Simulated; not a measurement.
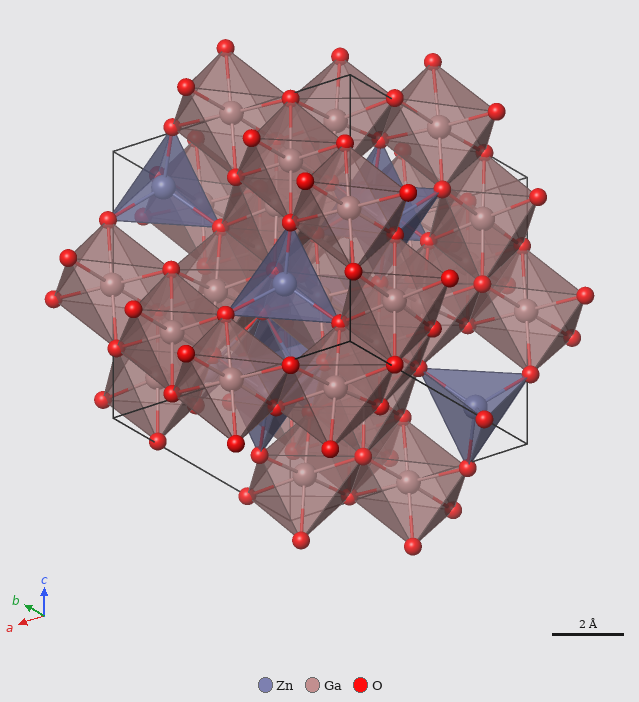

Fig. 1: The starting structure (polyhedral view of the cell of the calculation, seen at an oblique angle; polyhedra are completed across the faces of the cell). An atom can appear more than once, as a periodic image.

## Geometry relaxation, with input and output: Zn$_{9}$Ga$_{16}$O$_{32}$ (part 1 of 2)

System: Zn$_{9}$Ga$_{16}$O$_{32}$ (defect cell, 57 atoms in the cell).
Method: DFT, PBEsol, PAW, plane waves.

**What the program printed**
```
Pseudopotentials: kind: paw
Functional definition: PBEsol
  exchange = pbesol_x
  correlation = pbesol_c
Crystal: 57 atoms, lattice volume = 580.097 Å³
Basis set: ecut = 420 eV, 11363 PW (Γ), exchange–correlation on 120×120×120 points (8 copies of the dense FFT grid, shifted against one another)
Bands: 311, of which v1, the nominal top of the filled ones, is band 254 counted from 1 (253 counted from 0)
Symmetry: 1 space group operations
k-points: 1
Non-local potential: Zn, projectors of the file, l = 0: 2, l = 1: 2, l = 2: 3, l = 3: 1
Non-local potential: Ga, projectors of the file, l = 0: 2, l = 1: 2, l = 2: 3, l = 3: 1
Non-local potential: O, projectors of the file, l = 0: 2, l = 1: 2, l = 2: 1
PAW form: soft (Blöchl's): semilocal exchange-correlation on the pseudo side does not see the compensation charge
PAW frozen core: Zn, regenerated for the run's functional, and the local potential with it (the file was generated under x = pbe(κ = 0.804, μ = 0.2195149727645171), c = pbe(β = 0.06672455060314922))
PAW frozen core: Ga, regenerated for the run's functional, and the local potential with it (the file was generated under x = pbe(κ = 0.804, μ = 0.2195149727645171), c = pbe(β = 0.06672455060314922))
PAW frozen core: O, regenerated for the run's functional, and the local potential with it (the file was generated under x = pbe(κ = 0.804, μ = 0.2195149727645171), c = pbe(β = 0.06672455060314922))
PAW one-centre angular grid: Zn, 590 points (default); XC on 64 Gauss nodes
PAW one-centre angular grid: Ga, 590 points (default); XC on 64 Gauss nodes
PAW one-centre angular grid: O, 110 points (default); XC on 64 Gauss nodes
Initial density: superposition of atomic densities (neutral atoms: chi_scale 0, normalization atom), corrected by the library's trained network
Initial wavefunctions: pseudopotential atomic-orbital guess
Functional: x = pbesol(κ = 0.804, μ = 0.12345679012345678), c = pbesol(β = 0.046)
SCF iter   1: F=—  HF=-107351.568513 eV  |F-HF|=—  |Δ(HF+E_count)|=         —  Δρ=2.05e-2  dr2=2.33e0  ethr=1.77e-3  ⟨swp⟩=5.0  Hψ=1232  notcnv=0  defer=29
preconditioner: auto → Resta (q_TF=auto, 2.669 Å⁻¹)  ε∞=5.4  [insulator: Δε(μ)=1.148 eV  Ē_g=16.510 eV  σ=0.010 eV  W_gap=1.00  n_scr=178 (ndim 8)  ℏωp=34.7 eV  f_vac=0.023  D(μ)=0.00/eV (n_scr^D=0)  ε∞_Penn≈5.4]
SCF iter   2: F=—  HF=-107350.985392 eV  |F-HF|=—  |Δ(HF+E_count)|=   5.83e-1  Δρ=5.94e-3  dr2=1.97e-1  ethr=4.58e-4  ⟨swp⟩=2.0  Hψ=415  notcnv=0  defer=53
SCF iter   3: F=—  HF=-107350.950536 eV  |F-HF|=—  |Δ(HF+E_count)|=   3.49e-2  Δρ=2.77e-3  dr2=5.88e-2  ethr=3.87e-5  ⟨swp⟩=2.0  Hψ=516  notcnv=0  defer=53
SCF iter   4: F=—  HF=-107350.942885 eV  |F-HF|=—  |Δ(HF+E_count)|=   7.65e-3  Δρ=1.32e-3  dr2=7.86e-3  ethr=1.16e-5  ⟨swp⟩=3.0  Hψ=517  notcnv=0  defer=53
SCF iter   5: F=—  HF=-107350.940034 eV  |F-HF|=—  |Δ(HF+E_count)|=   2.85e-3  Δρ=4.82e-4  dr2=1.22e-3  ethr=1.55e-6  ⟨swp⟩=2.0  Hψ=569  notcnv=0  defer=53
SCF iter   6: F=—  HF=-107350.939966 eV  |F-HF|=—  |Δ(HF+E_count)|=   6.74e-5  Δρ=2.62e-4  dr2=3.41e-4  ethr=2.41e-7  ⟨swp⟩=3.0  Hψ=515  notcnv=0  defer=53
SCF iter   7: F=—  HF=-107350.939876 eV  |F-HF|=—  |Δ(HF+E_count)|=   9.05e-5  Δρ=7.99e-5  dr2=3.25e-5  ethr=6.71e-8  ⟨swp⟩=3.0  Hψ=513  notcnv=0  defer=53
SCF iter   8: F=-107350.939873 eV  HF=-107350.939889 eV  |F-HF|=1.63e-5  |Δ(HF+E_count)|=   1.37e-5  Δρ=5.80e-5  dr2=1.53e-5  ethr=4.43e-9  ⟨swp⟩=19.0  Hψ=3861  notcnv=0
SCF 1 converged in 8 iterations: F = -107350.939873 eV  dr2 = 1.53e-5
  greatest PAW one-centre occupation: 0.998 electrons in one spin orbital (limit 2), on the Ga atom at site 17 (counted from 0), in its partial waves of l = 2
relax step   1: F+E_penalty+E_count = -107350.93987307 eV  Δ(F+E_penalty+E_count) = +0.000e0 eV  max|allowed force component| = 8.214e1 eV/Å  Δτ_max = 0.0000 Å  (8 SCF iters, dr2 threshold 2.25e-5 eV, accepted)
Initial density: handed on by an earlier stage of this run
Initial wavefunctions: those handed on with the density
iter 1 solved again at ethr=5.43e-4 eV; its pass at ethr=3.10e-3 eV (dr2=2.76e0 eV) is discarded
SCF iter   1: F=—  HF=-107377.874744 eV  |F-HF|=—  |Δ(HF+E_count)|=         —  Δρ=2.86e-2  dr2=2.77e0  ethr=5.43e-4  ⟨swp⟩=1.0  Hψ=1379  notcnv=0  defer=40
preconditioner: auto → Resta (q_TF=auto, 2.669 Å⁻¹)  ε∞=5.4  [insulator: Δε(μ)=1.134 eV  Ē_g=16.531 eV  σ=0.010 eV  W_gap=1.00  n_scr=178 (ndim 8)  ℏωp=34.7 eV  f_vac=0.019  D(μ)=0.00/eV (n_scr^D=0)  ε∞_Penn≈5.4]
SCF iter   2: F=—  HF=-107377.278507 eV  |F-HF|=—  |Δ(HF+E_count)|=   5.96e-1  Δρ=9.90e-3  dr2=2.61e-1  ethr=5.43e-4  ⟨swp⟩=3.0  Hψ=525  notcnv=0  defer=40
SCF iter   3: F=—  HF=-107377.227737 eV  |F-HF|=—  |Δ(HF+E_count)|=   5.08e-2  Δρ=4.77e-3  dr2=6.66e-2  ethr=5.14e-5  ⟨swp⟩=3.0  Hψ=521  notcnv=0  defer=51
SCF iter   4: F=—  HF=-107377.236150 eV  |F-HF|=—  |Δ(HF+E_count)|=   8.41e-3  Δρ=2.02e-3  dr2=1.14e-2  ethr=1.31e-5  ⟨swp⟩=3.0  Hψ=577  notcnv=0  defer=51
SCF iter   5: F=—  HF=-107377.238851 eV  |F-HF|=—  |Δ(HF+E_count)|=   2.70e-3  Δρ=5.13e-4  dr2=1.37e-3  ethr=2.25e-6  ⟨swp⟩=3.0  Hψ=521  notcnv=0  defer=51
SCF iter   6: F=—  HF=-107377.238736 eV  |F-HF|=—  |Δ(HF+E_count)|=   1.16e-4  Δρ=2.56e-4  dr2=3.17e-4  ethr=2.70e-7  ⟨swp⟩=2.0  Hψ=520  notcnv=0  defer=51
SCF iter   7: F=-107377.238630 eV  HF=-107377.238646 eV  |F-HF|=1.66e-5  |Δ(HF+E_count)|=   8.95e-5  Δρ=8.58e-5  dr2=4.20e-5  ethr=1.97e-8  ⟨swp⟩=18.0  Hψ=3435  notcnv=0
SCF 2 converged in 7 iterations: F = -107377.238630 eV  dr2 = 4.20e-5
relax step   2: F+E_penalty+E_count = -107377.23862980 eV  Δ(F+E_penalty+E_count) = -2.630e1 eV  max|allowed force component| = 1.970e1 eV/Å  Δτ_max = 0.1994 Å  (7 SCF iters, dr2 threshold 1.00e-4 eV, accepted)
preconditioner: auto → Resta (q_TF=auto, 2.669 Å⁻¹)  ε∞=5.4  [insulator: Δε(μ)=1.289 eV  Ē_g=16.489 eV  σ=0.010 eV  W_gap=1.00  n_scr=178 (ndim 8)  ℏωp=34.7 eV  f_vac=0.019  D(μ)=0.00/eV (n_scr^D=0)  ε∞_Penn≈5.4]
relax step   3: F+E_penalty+E_count = -107381.61028759 eV  Δ(F+E_penalty+E_count) = -4.372e0 eV  max|allowed force component| = 8.563e0 eV/Å  Δτ_max = 0.1540 Å  (7 SCF iters, dr2 threshold 1.00e-4 eV, accepted)
preconditioner: auto → Resta (q_TF=auto, 2.669 Å⁻¹)  ε∞=5.4  [insulator: Δε(μ)=1.438 eV  Ē_g=16.489 eV  σ=0.010 eV  W_gap=1.00  n_scr=178 (ndim 8)  ℏωp=34.7 eV  f_vac=0.019  D(μ)=0.00/eV (n_scr^D=0)  ε∞_Penn≈5.4]
relax step   4: F+E_penalty+E_count = -107383.66517800 eV  Δ(F+E_penalty+E_count) = -2.055e0 eV  max|allowed force component| = 1.697e0 eV/Å  Δτ_max = 0.2000 Å  (6 SCF iters, dr2 threshold 1.00e-4 eV, accepted)
preconditioner: auto → Resta (q_TF=auto, 2.669 Å⁻¹)  ε∞=5.4  [insulator: Δε(μ)=1.461 eV  Ē_g=16.475 eV  σ=0.010 eV  W_gap=1.00  n_scr=178 (ndim 8)  ℏωp=34.7 eV  f_vac=0.019  D(μ)=0.00/eV (n_scr^D=0)  ε∞_Penn≈5.4]
relax step   5: F+E_penalty+E_count = -107383.82373680 eV  Δ(F+E_penalty+E_count) = -1.586e-1 eV  max|allowed force component| = 1.789e-1 eV/Å  Δτ_max = 0.1291 Å  (6 SCF iters, dr2 threshold 1.00e-4 eV, accepted)
preconditioner: auto → Resta (q_TF=auto, 2.669 Å⁻¹)  ε∞=5.4  [insulator: Δε(μ)=1.476 eV  Ē_g=16.473 eV  σ=0.010 eV  W_gap=1.00  n_scr=178 (ndim 8)  ℏωp=34.7 eV  f_vac=0.018  D(μ)=0.00/eV (n_scr^D=0)  ε∞_Penn≈5.4]
  greatest PAW one-centre occupation: 0.998 electrons in one spin orbital (limit 2), on the Ga atom at site 20 (counted from 0), in its partial waves of l = 2
relax step   6: F+E_penalty+E_count = -107383.82166986 eV  Δ(F+E_penalty+E_count) = +2.067e-3 eV  max|allowed force component| = 1.794e-1 eV/Å  Δτ_max = 0.0364 Å  (7 SCF iters, dr2 threshold 2.00e-6 eV, rejected (line search))
SCF iter   1: F=—  HF=-107383.840975 eV  |F-HF|=—  |Δ(HF+E_count)|=         —  Δρ=2.70e-3  dr2=1.55e-2  ethr=3.12e-5  ⟨swp⟩=3.0  Hψ=628  notcnv=0  defer=53
preconditioner: auto → Resta (q_TF=auto, 2.669 Å⁻¹)  ε∞=5.5  [insulator: Δε(μ)=1.479 eV  Ē_g=16.471 eV  σ=0.010 eV  W_gap=1.00  n_scr=178 (ndim 8)  ℏωp=34.7 eV  f_vac=0.019  D(μ)=0.00/eV (n_scr^D=0)  ε∞_Penn≈5.5]
SCF iter   2: F=—  HF=-107383.836015 eV  |F-HF|=—  |Δ(HF+E_count)|=   4.96e-3  Δρ=1.31e-3  dr2=3.58e-3  ethr=3.06e-6  ⟨swp⟩=3.0  Hψ=584  notcnv=0  defer=53
SCF iter   3: F=—  HF=-107383.836013 eV  |F-HF|=—  |Δ(HF+E_count)|=   1.57e-6  Δρ=2.12e-4  dr2=1.99e-4  ethr=7.04e-7  ⟨swp⟩=2.0  Hψ=484  notcnv=0  defer=53
SCF iter   4: F=—  HF=-107383.835058 eV  |F-HF|=—  |Δ(HF+E_count)|=   9.55e-4  Δρ=8.80e-5  dr2=4.52e-5  ethr=3.92e-8  ⟨swp⟩=2.0  Hψ=512  notcnv=0  defer=53
SCF iter   5: F=—  HF=-107383.836505 eV  |F-HF|=—  |Δ(HF+E_count)|=   1.45e-3  Δρ=5.58e-5  dr2=1.77e-5  ethr=8.91e-9  ⟨swp⟩=2.0  Hψ=400  notcnv=0  defer=53
SCF iter   6: F=—  HF=-107383.836503 eV  |F-HF|=—  |Δ(HF+E_count)|=   2.49e-6  Δρ=1.27e-5  dr2=1.54e-6  ethr=3.48e-9  ⟨swp⟩=2.0  Hψ=400  notcnv=0  defer=53
SCF iter   7: F=—  HF=-107383.836503 eV  |F-HF|=—  |Δ(HF+E_count)|=   1.67e-7  Δρ=5.21e-6  dr2=1.93e-7  ethr=3.03e-10  ⟨swp⟩=2.0  Hψ=399  notcnv=0  defer=53
SCF iter   8: F=-107383.836503 eV  HF=-107383.836503 eV  |F-HF|=2.25e-8  |Δ(HF+E_count)|=   2.04e-9  Δρ=2.54e-6  dr2=3.64e-8  ethr=1.97e-11  ⟨swp⟩=18.0  Hψ=3127  notcnv=0
SCF 7 converged in 8 iterations: F = -107383.836503 eV  dr2 = 3.64e-8
relax step   7: F+E_penalty+E_count = -107383.83650257 eV  Δ(F+E_penalty+E_count) = -1.277e-2 eV  max|allowed force component| = 4.143e-2 eV/Å  Δτ_max = 0.0180 Å  (8 SCF iters, accepted)
SCF iter   1: F=—  HF=-107383.836349 eV  |F-HF|=—  |Δ(HF+E_count)|=         —  Δρ=6.59e-4  dr2=1.24e-3  ethr=2.04e-6  ⟨swp⟩=3.0  Hψ=628  notcnv=0  defer=53
preconditioner: auto → Resta (q_TF=auto, 2.669 Å⁻¹)  ε∞=5.5  [insulator: Δε(μ)=1.481 eV  Ē_g=16.468 eV  σ=0.010 eV  W_gap=1.00  n_scr=178 (ndim 8)  ℏωp=34.7 eV  f_vac=0.019  D(μ)=0.00/eV (n_scr^D=0)  ε∞_Penn≈5.5]
SCF iter   2: F=—  HF=-107383.835954 eV  |F-HF|=—  |Δ(HF+E_count)|=   3.95e-4  Δρ=3.17e-4  dr2=2.79e-4  ethr=2.44e-7  ⟨swp⟩=2.0  Hψ=396  notcnv=0  defer=53
SCF iter   3: F=—  HF=-107383.835858 eV  |F-HF|=—  |Δ(HF+E_count)|=   9.63e-5  Δρ=6.10e-5  dr2=1.47e-5  ethr=5.49e-8  ⟨swp⟩=2.0  Hψ=480  notcnv=0  defer=53
SCF iter   4: F=—  HF=-107383.837334 eV  |F-HF|=—  |Δ(HF+E_count)|=   1.48e-3  Δρ=2.30e-5  dr2=2.92e-6  ethr=2.90e-9  ⟨swp⟩=2.0  Hψ=512  notcnv=0  defer=53
SCF iter   5: F=—  HF=-107383.837334 eV  |F-HF|=—  |Δ(HF+E_count)|=   3.18e-7  Δρ=1.51e-5  dr2=1.33e-6  ethr=5.75e-10  ⟨swp⟩=2.0  Hψ=400  notcnv=0  defer=53
SCF iter   6: F=—  HF=-107383.837334 eV  |F-HF|=—  |Δ(HF+E_count)|=   2.84e-7  Δρ=3.21e-6  dr2=1.15e-7  ethr=2.62e-10  ⟨swp⟩=2.0  Hψ=508  notcnv=0  defer=53
SCF iter   7: F=-107383.837334 eV  HF=-107383.837334 eV  |F-HF|=1.05e-8  |Δ(HF+E_count)|=   1.30e-8  Δρ=1.65e-6  dr2=1.81e-8  ethr=1.97e-11  ⟨swp⟩=13.0  Hψ=2218  notcnv=0
SCF 8 converged in 7 iterations: F = -107383.837334 eV  dr2 = 1.81e-8
relax step   8: F+E_penalty+E_count = -107383.83733409 eV  Δ(F+E_penalty+E_count) = -8.315e-4 eV  max|allowed force component| = 1.791e-2 eV/Å  Δτ_max = 0.0081 Å  (7 SCF iters, accepted)
```

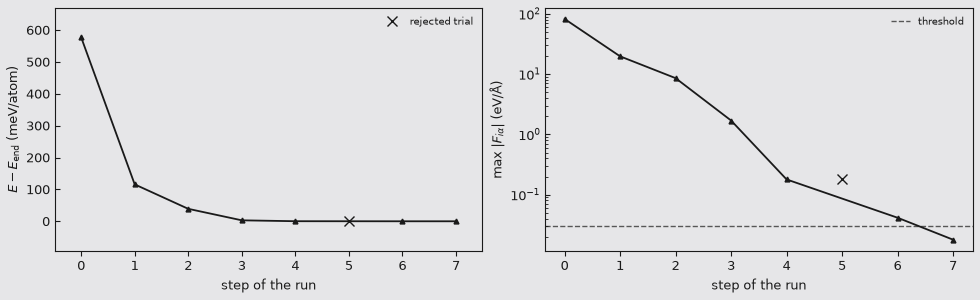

Fig. 2: Progress of the relaxation, step by step (the first geometry is step 0 here and step 1 in the log).

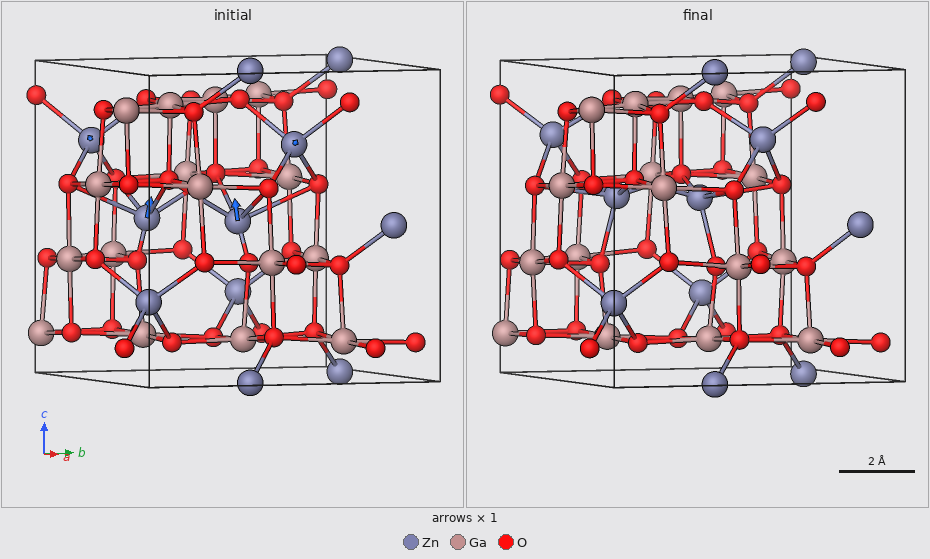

Fig. 3: Before (left) and after (right) the relaxation, at one scale (ball-and-stick view of the cell of the calculation (origin shifted), seen at an oblique angle). The blue arrows give the displacements, at true length. The largest move is that of Zn9, 0.63 Å. By element the largest moves are Zn 0.63 Å, Ga 0.12 Å, O 0.11 Å. The lattice vectors keep their values. Among the contacts that change: Zn9–O30 1.158 → 1.886 Å, Zn1–O27 1.173 → 1.883 Å, Zn9–O45 2.391 → 2.052 Å, Zn1–O36 2.371 → 2.043 Å. Among the angles that change: O41–Zn9–O45 127.1° → 155.7°, O45–Zn1–O49 127.7° → 155.2°, O36–Zn9–O48 128.3° → 155.6°. After 7 geometry steps the energy has fallen by 577 meV per atom. The largest force component goes from 82 to 0.018 eV/Å. The line search rejected the trial step at point 5 (counted from 0) and went back. (Atoms are counted from 1 in the order of the input.)

```
SCF converged after 7 iterations
Free energy (F): -107383.837334 eV
Harris-Foulkes:  -107383.837334 eV  (|F-HF|=1.05e-8)
Internal energy: -107383.837334 eV  (E = F + TS)
E sigma→0 (E₀):  -107383.837334 eV
Fermi energy:    12.597600 eV
--- Per-component energies (eV) ---
  E_band       = 369.637871
  E_kinetic    = 8678.478483
  E_local      = -52635.534848  (includes V_loc(G=0)·N_el)
  E_nonlocal   = 14078.213272
  E_hartree    = 23115.443340
  E_xc         = -4634.303160
  E_vxc        = -4383.625902  (∫ρ·V_xc dr)
  E_paw        = -52369.985567  (= ΣΔE_a)
  E_vpaw       = -11598.844206  (= ΣTr[D̂ρ^β])
  E_aug_tail   = 0.074587  (compensation charges beyond the density's cutoff)
  E_ewald      = -43638.336494
  E_core_change = 22.113052  (= ΣΔE_core)
  E_smearing   = -0.000000  (= −TS)
  E_closure    = -0.000000  (closes the sum)
  Σ components = -107383.837334   (vs F -107383.837334, Δ=0.00e0)
```

Time and hardware: the PBEsol relaxation behind this (57 atoms in its input) needed 15 s of wall time on one NVIDIA H100 GPU, with 4 threads of AMD EPYC 7R13. Command: `dft run in.yaml --threads 4 --pin off --max-ram 61750MiB --runs-dir r --events-out ev --progress --plain --backend cuda --devices 0, --max-vram 37GiB`. The host was shared, so the time is rough. The program was a development build.
